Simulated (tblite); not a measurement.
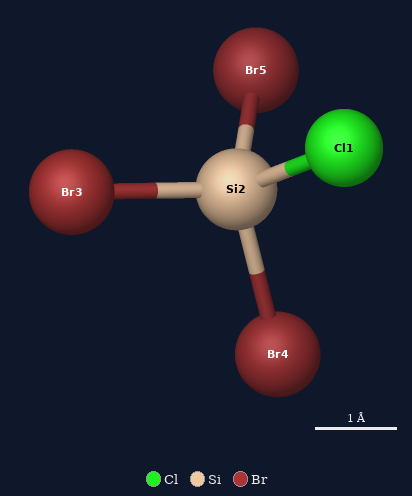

*The input geometry (ball-and-stick view, seen at a tilt; atoms are numbered from 1 in the order of the input).*

# Geometry relaxation, with input and output: SiBr3Cl

- system: SiBr3Cl
- method: GFN2-xTB geometry optimisation, gas phase (tblite 0.8.0)

**Output**
```
step      E/eV     max force
  0    -508.44604    1.139
  1    -508.48678    0.816
  2    -508.53287    0.596
  3    -508.54095    0.268
  4    -508.54473    0.210
  5    -508.55166    0.256
  6    -508.55350    0.225
  7    -508.56073    0.139
  8    -508.56181    0.084
  9    -508.56222    0.047
 10    -508.56231    0.029
 11    -508.56241    0.033
 12    -508.56253    0.044
 13    -508.56273    0.068
 14    -508.56294    0.061
 15    -508.56304    0.027
 16    -508.56306    0.007
 17    -508.56306    0.004
```

**Trajectory as extended XYZ (Å, eV, eV/Å), 12 frames, from step=0 to step=17**
```
5
Properties=species:S:1:pos:R:3:forces:R:3 step=0 energy=-508.44604
Cl   -0.5796    0.1366    2.0024    0.3200  -0.0980  -0.9800
Si   -0.0171    0.0029   -0.0139    0.2480  -0.1240   1.1050
Br   -1.3144   -1.5047   -0.9890    0.2210   0.2550  -0.0200
Br    2.1506   -0.6425   -0.1739   -0.7930   0.2120  -0.0190
Br   -0.2050    2.0192   -0.8944    0.0040  -0.2440  -0.0870
5
Properties=species:S:1:pos:R:3:forces:R:3 step=1 energy=-508.48678
Cl   -0.5750    0.1352    1.9884    0.2520  -0.0830  -0.7080
Si   -0.0135    0.0011    0.0019    0.1590  -0.0690   0.7970
Br   -1.3113   -1.5011   -0.9892    0.2320   0.2600  -0.0060
Br    2.1393   -0.6395   -0.1742   -0.6550   0.1700  -0.0200
Br   -0.2049    2.0157   -0.8957    0.0120  -0.2790  -0.0640
5
Properties=species:S:1:pos:R:3:forces:R:3 step=3 energy=-508.54095
Cl   -0.5628    0.1309    1.9571    0.0180  -0.0250   0.1580
Si   -0.0058   -0.0018    0.0387   -0.0480   0.0430  -0.0410
Br   -1.2970   -1.4852   -0.9896    0.1840   0.1940  -0.0230
Br    2.1042   -0.6306   -0.1757   -0.1700   0.0260  -0.0400
Br   -0.2041    1.9982   -0.8993    0.0150  -0.2380  -0.0550
5
Properties=species:S:1:pos:R:3:forces:R:3 step=4 energy=-508.54473
Cl   -0.5624    0.1303    1.9602    0.0280  -0.0250   0.1150
Si   -0.0064   -0.0011    0.0380   -0.0560   0.0390   0.0550
Br   -1.2928   -1.4809   -0.9900    0.1410   0.1480  -0.0500
Br    2.0998   -0.6299   -0.1765   -0.1210   0.0120  -0.0420
Br   -0.2038    1.9929   -0.9005    0.0070  -0.1740  -0.0780
5
Properties=species:S:1:pos:R:3:forces:R:3 step=6 energy=-508.55350
Cl   -0.5583    0.1270    1.9724    0.0190  -0.0140   0.1020
Si   -0.0106    0.0027    0.0463   -0.0520   0.0210   0.2180
Br   -1.2741   -1.4610   -0.9958   -0.0270  -0.0260  -0.1380
Br    2.0804   -0.6271   -0.1817    0.0850  -0.0420  -0.0370
Br   -0.2028    1.9698   -0.9101   -0.0250   0.0610  -0.1450
5
Properties=species:S:1:pos:R:3:forces:R:3 step=7 energy=-508.56073
Cl   -0.5533    0.1227    1.9955   -0.0130   0.0050   0.1380
Si   -0.0199    0.0086    0.0726    0.0690  -0.0220  -0.0060
Br   -1.2590   -1.4449   -1.0142   -0.0620  -0.0390  -0.0770
Br    2.0710   -0.6286   -0.1900    0.0400  -0.0170   0.0150
Br   -0.2042    1.9537   -0.9327   -0.0340   0.0730  -0.0690
5
Properties=species:S:1:pos:R:3:forces:R:3 step=9 energy=-508.56222
Cl   -0.5528    0.1219    2.0077    0.0170   0.0010   0.0070
Si   -0.0204    0.0094    0.0781    0.0410  -0.0170  -0.0160
Br   -1.2587   -1.4433   -1.0221   -0.0190   0.0140  -0.0150
Br    2.0726   -0.6304   -0.1913   -0.0130   0.0020   0.0320
Br   -0.2062    1.9537   -0.9411   -0.0260   0.0000  -0.0080
5
Properties=species:S:1:pos:R:3:forces:R:3 step=10 energy=-508.56231
Cl   -0.5526    0.1220    2.0083    0.0220   0.0000  -0.0110
Si   -0.0194    0.0090    0.0778    0.0150  -0.0080  -0.0080
Br   -1.2594   -1.4433   -1.0227   -0.0100   0.0210  -0.0080
Br    2.0727   -0.6304   -0.1906   -0.0030  -0.0010   0.0290
Br   -0.2068    1.9542   -0.9415   -0.0230  -0.0120  -0.0020
5
Properties=species:S:1:pos:R:3:forces:R:3 step=12 energy=-508.56253
Cl   -0.5504    0.1220    2.0087    0.0240  -0.0020  -0.0260
Si   -0.0170    0.0079    0.0771   -0.0420   0.0130   0.0030
Br   -1.2610   -1.4414   -1.0245    0.0000   0.0230  -0.0010
Br    2.0725   -0.6307   -0.1874    0.0330  -0.0120   0.0190
Br   -0.2096    1.9536   -0.9426   -0.0150  -0.0220   0.0050
5
Properties=species:S:1:pos:R:3:forces:R:3 step=13 energy=-508.56273
Cl   -0.5470    0.1219    2.0087    0.0190  -0.0030  -0.0230
Si   -0.0157    0.0071    0.0766   -0.0640   0.0230   0.0060
Br   -1.2626   -1.4381   -1.0268    0.0040   0.0170   0.0020
Br    2.0731   -0.6313   -0.1833    0.0490  -0.0170   0.0090
Br   -0.2133    1.9518   -0.9439   -0.0080  -0.0200   0.0060
5
Properties=species:S:1:pos:R:3:forces:R:3 step=15 energy=-508.56304
Cl   -0.5404    0.1215    2.0084    0.0040  -0.0030  -0.0020
Si   -0.0158    0.0066    0.0759   -0.0250   0.0110   0.0010
Br   -1.2654   -1.4319   -1.0311    0.0020  -0.0020   0.0010
Br    2.0763   -0.6331   -0.1756    0.0160  -0.0060  -0.0010
Br   -0.2203    1.9482   -0.9463    0.0020   0.0000   0.0000
5
Properties=species:S:1:pos:R:3:forces:R:3 step=17 energy=-508.56306
Cl   -0.5405    0.1214    2.0084    0.0030  -0.0020   0.0010
Si   -0.0167    0.0070    0.0759   -0.0010   0.0010  -0.0010
Br   -1.2652   -1.4321   -1.0310    0.0010  -0.0020   0.0000
Br    2.0768   -0.6333   -0.1758   -0.0030   0.0000   0.0020
Br   -0.2200    1.9484   -0.9463    0.0010   0.0030  -0.0010
```

This output came from the following input.

**Input file**
```
{"job": {"xc": "GFN2-xTB", "basis": "xTB", "kind": "relax"}, "charge": 0, "multiplicity": 1}
Cl    -0.579600     0.136600     2.002400
Si    -0.017100     0.002900    -0.013900
Br    -1.314400    -1.504700    -0.989000
Br     2.150600    -0.642500    -0.173900
Br    -0.205000     2.019200    -0.894400
```

The first line tells a small driver script what to run in tblite; the rest is the geometry in Å.

Run as:
```bash
OMP_NUM_THREADS=1 python <driver script> task.json out
```

**Summary**

| quantity | value |
| --- | --- |
| outcome | converged |
| total energy | −508.5631 eV |
| hardware | 1 CPU thread, shared host |
| peak memory | 0.18 GiB |

Cost: the GFN2-xTB geometry optimisation behind this (5 atoms in its input) needed 0.17 s (wall time) on one thread of Intel Xeon Platinum 8488C. The machine was shared with other jobs.
